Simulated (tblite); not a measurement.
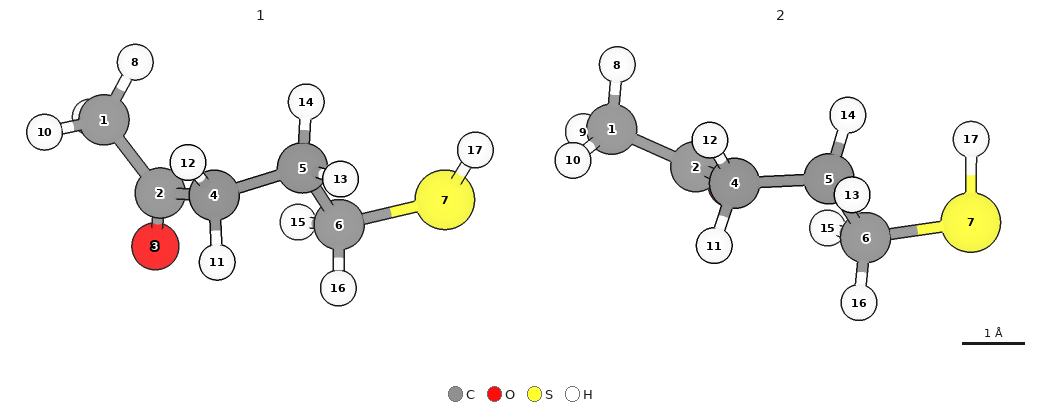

Two geometries of C$_{5}$H$_{10}$OS (charge +1, multiplicity 2), drawn at one scale. One is the start of a relaxation, the other its converged end. The picture is a ball-and-stick view, seen from a free direction.

Level of theory: GFN2-xTB geometry optimisation, gas phase in tblite. 

### Which one is relaxed?

Structure 2 is the relaxed one. Over 97 geometry steps the energy falls by 19.9 kcal/mol. The largest move after the best rigid fit is that of O3, 1.40 Å. By element the largest moves are O 1.40 Å, H 0.92 Å, C 0.54 Å, S 0.40 Å. Some distances before and after: C2–C4 1.460 → 1.521 Å, S7–H17 1.394 → 1.346 Å, C4–H11 1.134 → 1.095 Å, C2–O3 1.237 → 1.207 Å. Among the angles between lasting bonds that change: C6–S7–H17 107.4° → 97.3°, C1–C2–O3 115.1° → 123.0°, H8–C1–H10 114.2° → 107.6°. Groups turn about C6–S7 by about 60°, C2–C4 by about 55°, C1–C2 by about 40°.

Cost: the GFN2-xTB geometry optimisation behind this (17 atoms in its input) took 0.69 s of wall time on one thread of Arm Neoverse V1, with a peak memory of 0.18 GiB. The host was shared with other jobs.
